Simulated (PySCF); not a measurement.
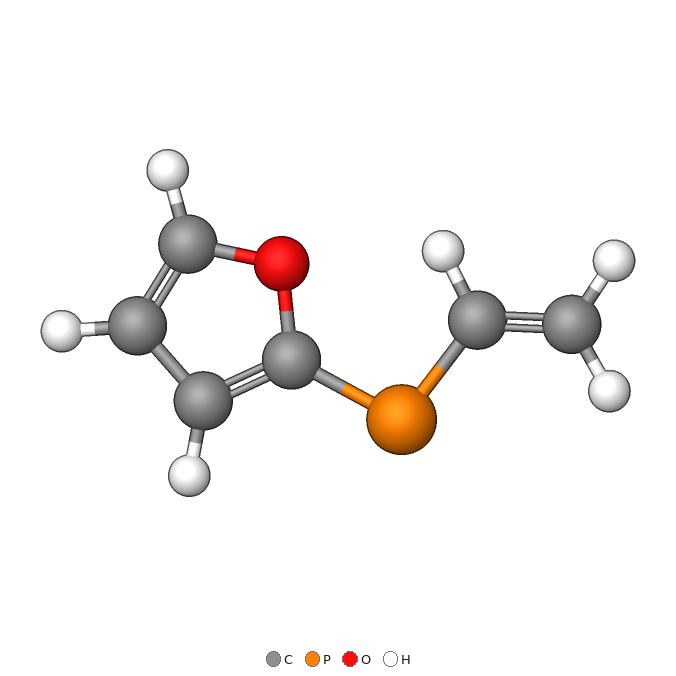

The species has charge −1 and is a spin singlet. The computed structure is the end point of a GFN2-xTB optimisation. No frequency run is at hand to confirm it as a minimum. Method: CAM-B3LYP/def2-SVPD, gas phase (PySCF 2.14.0).

Computed properties:

The species is C₆H₆OP⁻ (`C=C[P-]c1ccco1`).
- HOMO energy (Kohn–Sham orbital): −0.63 eV
- mean static polarisability: 130.4 bohr³

The geometry is semi-empirical. Around P such bond lengths and angles can be off by a tenth of an ångström or more and by several degrees, and values that hang on the shape move with them.

The TDDFT CAM-B3LYP/def2-SVPD run behind this (14 atoms in its input) needed 92 s (wall time) on one thread (processor not recorded).
